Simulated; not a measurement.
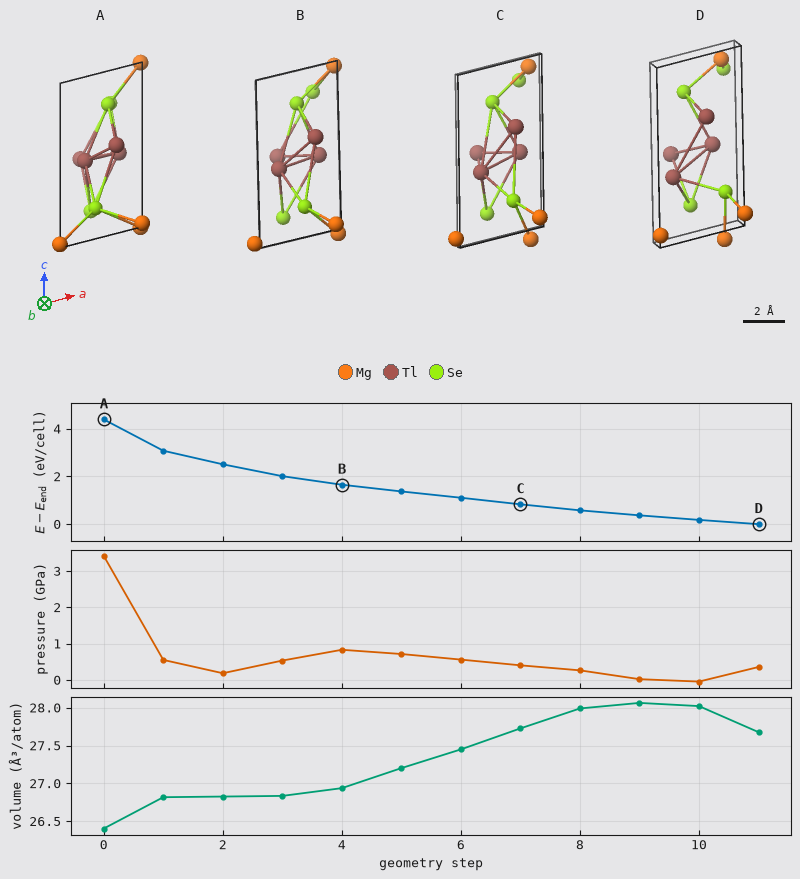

Frames of a relaxation of solid MgTl2Se2 (built on the BaCu2S2-139 type type), marked on the history of the run. A ball-and-stick model of the cell of the calculation, reduced to other axes, seen along the b axis. Lengths and directions refer to the drawn axes.

Case: shaken.

Level of theory: DFT, PBEsol, plane waves, PAW.

Input file:
```yaml
crystal:
  lattice:
    - [-4.0756013346, 3.9147649435, 15.529950416]
    - [2.1032502011, -2.1165481391, 7.8236092446]
    - [2.0462437426, 2.1249912145, -7.8065241571]
  atoms:
    - { symbol: Mg, position: [-0.0205989382, 0.002264814, -0.0612760395] }
    - { symbol: Tl, position: [0.3344921593, 0.2868839422, 0.4686228278] }
    - { symbol: Tl, position: [0.1218443482, 0.7519768516, 0.4879787294] }
    - { symbol: Se, position: [0.2732539, 0.6270973888, -0.0023910448] }
    - { symbol: Se, position: [0.1723554948, 0.3920309644, -0.064723645] }
    - { symbol: Mg, position: [0.5549991172, 0.0219128062, 0.1320968302] }
    - { symbol: Tl, position: [0.8648811882, 0.3151345365, 0.5081717601] }
    - { symbol: Tl, position: [0.6312870978, 0.6981819395, 0.4707068959] }
    - { symbol: Se, position: [0.7965618292, 0.569289563, -0.0236402594] }
    - { symbol: Se, position: [0.6945905694, 0.4160575887, 0.0077832361] }
kpoints:
  mp_grid: { grid: [6, 6, 6] }
hamiltonian:
  xc: pbesol
scf:
  occupations: { method: fermi_dirac, width: 0.05 }
relax:
  f_tol: 0.01
  cell: {}
  max_steps: 120
output:
  write_density: true
  write_potential: true
  elf: true
  volumetric_format: npy
```

Command:
```bash
dft run input.yaml --threads 2 --pin off --max-ram 2211MiB --backend cpu --events-out ev --progress --plain --runs-dir out
```

Describe the path.

Answer. The run was cut off at its time limit before the relaxation converged, so the last structure is only a point on the way. Over 11 geometry steps the energy falls by 4.390 eV per cell of the calculation. Largest force component: 3.2 eV/Å at the start, 0.49 eV/Å at the end. The pressure goes from 3.42 to 0.36 GPa. Se9 moves most relative to the cell: 1.63 Å roughly along +a. Largest moves by element: Se 1.63 Å, Tl 1.40 Å, Mg 1.05 Å. Cell: a 4.150 → 4.271 Å (+2.9 %), b 8.165 → 7.690 Å (−5.8 %), c 8.345 → 9.107 Å (+9.1 %), α 74.7° → 73.2°, β 76.0° → 77.3°, γ 89.8° → 93.4°. Volume +4.8 %. Among the contacts that change: Tl8–Se9 5.255 → 2.758 Å, Mg6–Se9 3.097 → 5.549 Å, Tl3–Se5 3.105 → 4.911 Å, Tl8–Se10 3.367 → 4.916 Å. New bonds form, among them: Tl8–Se9 (5.25 → 2.76 Å). Bonds break, among them: Mg1–Se9 (3.10 → 4.35 Å), Mg6–Se9 (3.10 → 5.55 Å). Among the angles between lasting bonds that change: Tl3–Tl7–Tl8 162.9° → 99.7°, Tl7–Tl8–Se9 71.9° → 126.6°, Se9–Mg6–Se10 61.9° → 112.6°. The space group stays P1 (No. 1). From step 0 to 4: Se5 moves most (0.62 Å), volume +2.0 %, energy −2.737 eV per cell of the calculation. From step 4 to 7: Mg6 moves most (0.60 Å), volume +2.9 %, energy −0.821 eV per cell of the calculation. From step 7 to 11: Se9 moves most (0.73 Å), volume −0.2 %, energy −0.832 eV per cell of the calculation.

Timing: the PBEsol relaxation behind this (10 atoms in its input) was stopped at its time limit after 25 min of wall time on 2 threads of Intel Xeon Platinum 8488C (Sapphire Rapids), with a peak memory of 1.8 GiB. The host was shared, and the program was a development build.
